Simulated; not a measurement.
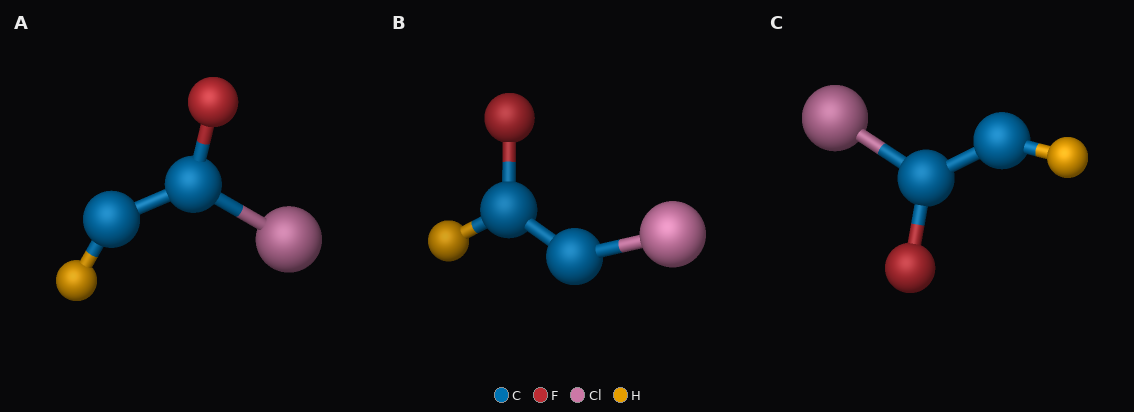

3 stationary structures of one formula. Charge 0, doublet. Geometries: PBE0-D4/def2-TZVP. Electronic energies: UHF-CCSD(T) (frozen core)/def2-TZVPP, without zero-point energy. No frequency run is at hand to confirm each as a minimum.

> Which structure is the most stable?

B is lowest (Cs); A lies 1.8 kcal/mol above it (Cs), C lies 3.0 kcal/mol above it (Cs).

The determinant isn't a pure spin state (⟨S²⟩ up to 0.95).

Timing: 3 timed runs behind this (CCSD(T)/def2-TZVPP; inputs of 5 atoms) needed 84 to 93 s of wall time each, on 2 threads of Arm Neoverse V2. The hosts were shared with other jobs. The program was a development build.
